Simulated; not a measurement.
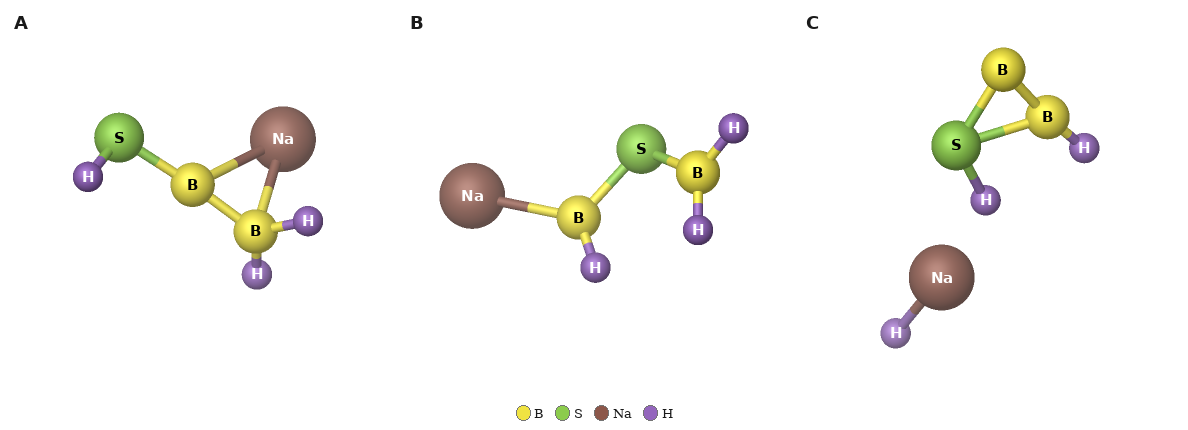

3 stationary structures of one formula. Geometries: PBE-D4/def2-SVP. Electronic energies: PBE-D4/def2-SVP, without zero-point energy. No frequency run is at hand to confirm each as a minimum. Each is one conformer, not always the lowest.

> Which is lowest in energy, and by how much?

A is lowest (Cs); B lies 11.0 kcal/mol above it (C1), C lies 116.6 kcal/mol above it (C1).

Time and hardware: 3 timed runs behind this (inputs of 7 atoms) took 19 to 61 s of wall time each, on 2 threads of Arm Neoverse V2. The hosts were shared with other jobs. The program was a development build.
